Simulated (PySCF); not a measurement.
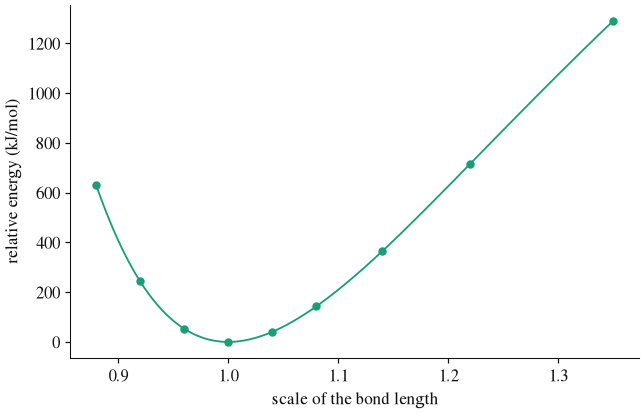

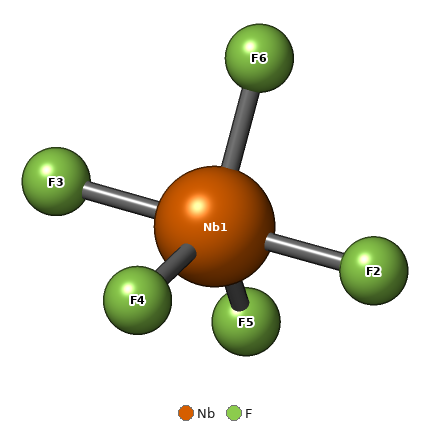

Rigid scan of NbF₅, singlet, from a minimum of the shape that electron-pair counting expects: all bonds to atom 1 scaled (atom 1 is the central atom). PBE/def2-SVP (ECP) in PySCF 2.14.0, restricted determinant, no spin-orbit coupling; energies counted from the minimum. Splines pass through the computed points, which are marked.

What does it cost to go to either end of the scan?

631.3 kJ/mol at 0.88 and 1291.4 kJ/mol at 1.35.

Give the values at the computed points.

In kJ/mol:
| scale of the bond length | PBE |
| --- | --- |
| 0.88 | 631.3 |
| 0.92 | 243.5 |
| 0.96 | 53.1 |
| 1.00 | 0.0 |
| 1.04 | 40.5 |
| 1.08 | 142.8 |
| 1.14 | 364.5 |
| 1.22 | 716.4 |
| 1.35 | 1291.4 |

Note: closed-shell stability not tested; double-zeta basis on some or all atoms.

The PySCF run behind this (6 atoms in its input) needed 50 s on 2 threads of Arm Neoverse V2. The host was shared with other jobs, which can slow a run.
